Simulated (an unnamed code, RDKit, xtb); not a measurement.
# Isomers of CH11N3Si3, a sample narrowed down, part 2 of 2

A sample of isomers of CH11N3Si3 is drawn. Aim: find which of them has the lowest free energy at 298.15 K, then its properties. The sample is small against all isomers, and the most stable one of this formula need not be in it.

xtb, the unnamed code and PySCF; isolated molecules. Earlier steps stand in the parts before.

## (10) c375a at MP2/def2-TZVPP

Input file input.yaml:

```yaml
crystal:
  periodic: [false, false, false]
  atoms:
    - symbol: C
      position_ang: [-2.929646, 1.158623, -0.809074]
    - symbol: N
      position_ang: [-1.688560, -1.008272, 0.764014]
    - symbol: N
      position_ang: [0.669376, -2.110587, -0.144402]
    - symbol: N
      position_ang: [-0.170928, 0.240588, -1.314531]
    - symbol: Si
      position_ang: [-1.764463, -0.303222, -0.836308]
    - symbol: Si
      position_ang: [-0.446597, -2.137954, 1.195108]
    - symbol: Si
      position_ang: [1.229048, -0.756702, -1.090103]
    - symbol: H
      position_ang: [-3.000654, 1.621382, -1.805647]
    - symbol: H
      position_ang: [-2.585091, 1.925792, -0.097518]
    - symbol: H
      position_ang: [-3.943075, 0.845827, -0.513312]
    - symbol: H
      position_ang: [-2.243054, -1.334751, -1.804197]
    - symbol: H
      position_ang: [-2.217194, -0.556389, 1.503364]
    - symbol: H
      position_ang: [-0.883701, -3.564085, 1.331927]
    - symbol: H
      position_ang: [0.132579, -1.729360, 2.516393]
    - symbol: H
      position_ang: [1.019193, -3.018072, -0.436863]
    - symbol: H
      position_ang: [1.814471, -1.344734, -2.337183]
    - symbol: H
      position_ang: [2.305307, 0.066785, -0.448358]
    - symbol: H
      position_ang: [-0.043210, 1.233071, -1.485004]
basis:
  gaussian:
    orbitals: def2-TZVPP
correlation:
  method: mp2
  frozen_orbitals: {H: 0, Si: 5, C: 1, "N": 1}
```

Command:

```sh
$ dft run input.yaml --threads 4 --pin off --max-ram 7830MiB --events-out events.jsonl --progress --plain --runs-dir runs
```

The log of the run:

```text
Warning: RAYON_NUM_THREADS=4 ignored (pool sized by the plan → 4); use --threads N
Functional definition: HF
  name "HF"
  exchange = exact_x
  correlation = 0
2330 factors; integrals over basis functions are off by at most 1.2e-3 eV
mean field evaluation 1: about -29236.9259 eV, gradient 6.0e1 eV
mean field evaluation 2: about -29237.3048 eV, gradient 6.1e1 eV
mean field evaluation 4: about -29245.2590 eV, gradient 5.4e0 eV
mean field evaluation 8: about -29245.3750 eV, gradient 2.7e-1 eV
mean field -29245.37531299 eV, -1074.7477195249 hartree, gradient 9.7e-6 eV, S^2 0.000000; 0 other end points of the search recorded, 0 dependent functions left out
19 core orbitals not correlated: weight in the atoms' cores, before any rotation towards them, 1.000 or more for the frozen orbitals, at most 0.000 for the correlated occupied ones
reference -29245.37531299 eV, -1074.7477195249 hartree; 21, 21 occupied and 364, 364 virtual orbitals, 2330 factors
second order -31.73118020 eV of doubles, -0.00000000 eV of singles
Total energy: -29277.10649319 eV, -1075.9138188891 hartree
```

Run time: 17 s. Hardware: 4 threads of Arm Neoverse V1, shared host; peak memory 1.7 GiB.

## (11) c839b at CCSD(T)/def2-SVP

Input file input.yaml:

```yaml
crystal:
  periodic: [false, false, false]
  atoms:
    - symbol: C
      position_ang: [-0.381157, 2.469991, -0.150836]
    - symbol: N
      position_ang: [-0.146204, 1.080211, 0.198507]
    - symbol: "N"
      position_ang: [-0.793790, -1.445119, 1.167153]
    - symbol: N
      position_ang: [0.891023, -1.330795, -0.986368]
    - symbol: Si
      position_ang: [-1.339801, 0.210084, 1.120034]
    - symbol: Si
      position_ang: [-0.150243, -2.419938, -0.127788]
    - symbol: Si
      position_ang: [1.296887, 0.217896, -0.288815]
    - symbol: H
      position_ang: [-1.436673, 2.639904, -0.429879]
    - symbol: H
      position_ang: [0.230991, 2.769988, -1.016748]
    - symbol: H
      position_ang: [-0.144088, 3.167553, 0.673637]
    - symbol: H
      position_ang: [-1.476542, 0.655608, 2.544521]
    - symbol: H
      position_ang: [-2.671690, 0.413443, 0.461693]
    - symbol: H
      position_ang: [-0.821863, -1.884811, 2.082163]
    - symbol: H
      position_ang: [-1.163166, -2.964607, -1.087419]
    - symbol: H
      position_ang: [0.519818, -3.584764, 0.530183]
    - symbol: H
      position_ang: [0.991908, -1.431992, -1.991065]
    - symbol: H
      position_ang: [2.224674, 0.010014, 0.863081]
    - symbol: H
      position_ang: [1.970018, 1.047130, -1.334560]
basis:
  gaussian:
    orbitals: def2-SVP
correlation:
  method: ccsd_t
  frozen_orbitals: {H: 0, Si: 5, C: 1, "N": 1}
```

Command:

```sh
$ dft run input.yaml --threads 4 --pin off --max-ram 7830MiB --events-out events.jsonl --progress --plain --runs-dir runs
```

The log of the run, cut to the lines that bear on the results:

```text
Warning: RAYON_NUM_THREADS=4 ignored (pool sized by the plan → 4); use --threads N
[... 2 set-up lines as earlier in the session ...]
[...]
1638 factors; integrals over basis functions are off by at most 1.2e-3 eV
[...]
mean field -29229.14643124 eV, -1074.1513191209 hartree, gradient 1.7e-6 eV, S^2 0.000000; 0 other end points of the search recorded, 0 dependent functions left out
19 core orbitals not correlated: weight in the atoms' cores, before any rotation towards them, 1.000 or more for the frozen orbitals, at most 0.000 for the correlated occupied ones
reference -29229.14643124 eV, -1074.1513191209 hartree; 21, 21 occupied and 125, 125 virtual orbitals, 1638 factors
second order -25.29268498 eV of doubles, -0.00000000 eV of singles
cycle   1  -26.57027826 eV  change    -1.3e0 eV  update   1.2e-1
[...]
cycle   9  -27.47867719 eV  change   -6.2e-6 eV  update   2.0e-5
perturbative correction -0.79720674 eV, -0.0292968074 hartree
Total energy: -29257.42231517 eV, -1075.1904386892 hartree
```

Run time: 56 s. Hardware: 4 threads of Arm Neoverse V1, shared host; peak memory 1.6 GiB.

## (12) The ranking

Energies in kcal/mol from c375a; G adds the thermal terms to the CCSD(T)/def2-SVP + MP2/def2-TZVPP - MP2/def2-SVP energy. The columns left of the relaxed level are at the tight-binding geometries.

```
label                    SMILES     spin  GFN2-xTB  HF/STO-3G  r2SCAN-D4/def2-SVP  PBE0-D3(BJ)/def2-SVP  HF/def2-SVP  MP2/def2-SVP  CCSD(T)/def2-SVP + MP2/def2-TZVPP - MP2/def2-SVP     G  share at equilibrium     T1
c375a   C[SiH]1N[SiH2]N[SiH2]N1  singlet       0.0        0.0                 0.0                   0.0          0.0           0.0                                               0.0   0.0               100.0 %  0.011
c839b  CN1[SiH2]N[SiH2]N[SiH2]1  singlet      -3.6       17.6                20.9                  18.7         18.5          18.2                                              21.0  20.6               < 0.1 %  0.011
```

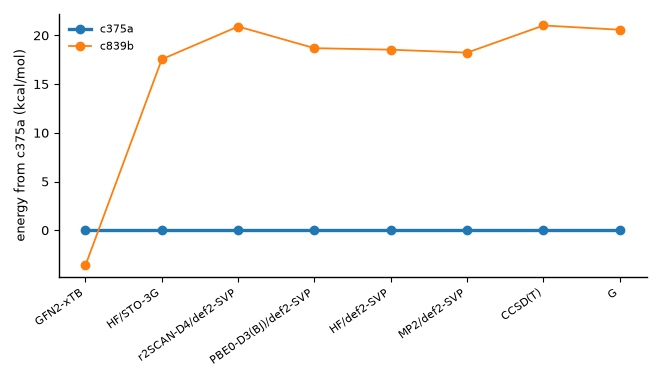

The finalists at each level, measured from c375a.

Lowest found: c375a, `C[SiH]1N[SiH2]N[SiH2]N1`, a singlet. Some bond lengths: C1–Si5 1.870 Å, N2–Si5 1.750 Å, N4–Si5 1.750 Å, N2–Si6 1.733 Å, N3–Si6 1.744 Å, N3–Si7 1.744 Å, N4–Si7 1.733 Å, C1–H8 1.101 Å, C1–H9 1.102 Å, C1–H10 1.101 Å, Si5–H11 1.493 Å, N2–H12 1.015 Å, Si6–H13 1.498 Å, Si6–H14 1.499 Å, N3–H15 1.016 Å, Si7–H16 1.498 Å. Some angles: C1–Si5–N2 109.2°, C1–Si5–N4 109.2°, N2–Si5–N4 109.6°, Si5–N2–Si6 121.4°, Si5–N4–Si7 121.4°, N2–Si6–N3 104.9°, Si6–N3–Si7 129.4°, N3–Si7–N4 104.9°, C1–Si5–H11 110.5°, N2–Si5–H11 109.2°.

```xyz
18

C    -2.9296    1.1586   -0.8091
N    -1.6886   -1.0083    0.7640
N     0.6694   -2.1106   -0.1444
N    -0.1709    0.2406   -1.3145
Si   -1.7645   -0.3032   -0.8363
Si   -0.4466   -2.1380    1.1951
Si    1.2290   -0.7567   -1.0901
H    -3.0007    1.6214   -1.8056
H    -2.5851    1.9258   -0.0975
H    -3.9431    0.8458   -0.5133
H    -2.2431   -1.3348   -1.8042
H    -2.2172   -0.5564    1.5034
H    -0.8837   -3.5641    1.3319
H     0.1326   -1.7294    2.5164
H     1.0192   -3.0181   -0.4369
H     1.8145   -1.3447   -2.3372
H     2.3053    0.0668   -0.4484
H    -0.0432    1.2331   -1.4850
```

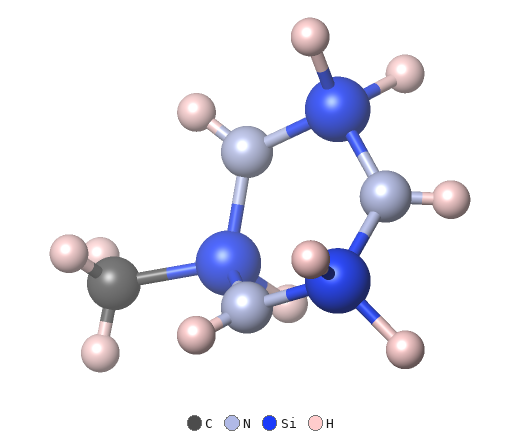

The lowest structure found, seen from a chosen angle (carbon dark grey, nitrogen light blue, silicon blue, hydrogen pink).

## (13) Summary of results

The summary covers parts 1 to 2.

| quantity | value |
| --- | --- |
| lowest structure found | C[SiH]1N[SiH2]N[SiH2]N1, singlet |
| next finalist | CN1[SiH2]N[SiH2]N[SiH2]1, singlet, 20.6 kcal/mol higher in G |
| share at equilibrium, among the finalists | 100.0 % |
| funnel | 13 starts, 12 minima at GFN2-xTB, 6 screening runs, 3 relaxed, 2 ranked |

In words: The search ends on `C[SiH]1N[SiH2]N[SiH2]N1`. Among the finalists first place is clear (20.6 kcal/mol); structures outside the list aren't covered. HF/STO-3G, r2SCAN-D4/def2-SVP, PBE0-D3(BJ)/def2-SVP, HF/def2-SVP and MP2/def2-SVP already put its bonding pattern lowest among the structures in one piece; GFN2-xTB favours the singlet CN1[SiH2]N[SiH2]N[SiH2]1 (c839c, not a finalist). One minimum inside the window was never screened. The search is not exhaustive (a finite list of starts, one conformer a finalist), so a lower isomer can't be ruled out. Only 4 drawn patterns were tried, so whole families of isomers are missing, and the result ranks this sample alone.
